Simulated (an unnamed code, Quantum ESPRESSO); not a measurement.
# BaZrO3, cubic perovskite type, strained in the (001) plane: the gap on the mesh at a withheld member of a series

**Set-up.** Quantum ESPRESSO 7.5, PBE, PseudoDojo norm-conserving. The cubic cell is relaxed first; each member is held at its strain in the plane while the axis along [001] relaxes. pwcond (ikind = 0) gives the complex bands along [001] at three points across. Fixed occupations. The series steps biaxial strain in the plane.

| biaxial strain in the plane | gap on the mesh (eV) |
| --- | --- |
| -4 % | 3.128 |
| -3 % | 3.138 |
| -2 % | 3.147 |
| -1 % | 3.155 |
| 1 % | 3.075 |
| 2 % | 2.994 |
| 3 % | 2.917 |
| 4 % | 2.843 |

**Question.** What is the gap on the mesh at 0 %?

**Worked estimate.** The rows at -1 % and 1 % give a slope of (3.075 − (3.155))/(1 − (−1)) = −0.04, so a straight line gives 3.115 eV. A parabola through these and the row at -2 % gives 3.131 eV.

**The withheld run.** 3.159 eV. The line misses by −0.044 and the parabola by −0.028 eV. Neither catches the point well; the series is not smooth on this step.

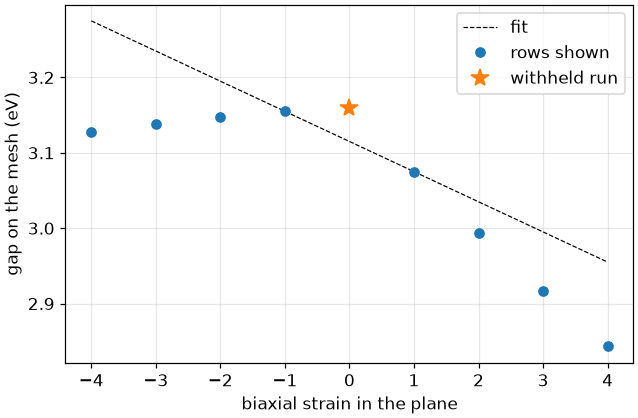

The rows shown, the fit and the withheld run.

**Limits.** Atoms keep their symmetric sites, so polar or tilted distortions are left out; semilocal gaps and decay constants are too small; no spin-orbit coupling; three points across.

Wall times in the study that this comes from, which may hold more runs than are used here (PBE, BaZrO3, 5 atoms), all on 4 MPI ranks of Arm Neoverse V1, shared host:

| program | run | k-mesh | cutoff | runs | wall time |
| --- | --- | --- | --- | --- | --- |
| Quantum ESPRESSO's pw.x | cell relaxation | 6×6×6 | 90 Ry | 9 | 57 s to 4.1 min each |
| Quantum ESPRESSO's pw.x | SCF | 6×6×6 | 72 Ry | 9 | 14 to 32 s each |
| Quantum ESPRESSO's pwcond.x | complex bands | – | – | 9 | 2.8 to 3.7 min each |

Each time is that of one step. Some steps read the files of earlier runs, which need not all be listed here.
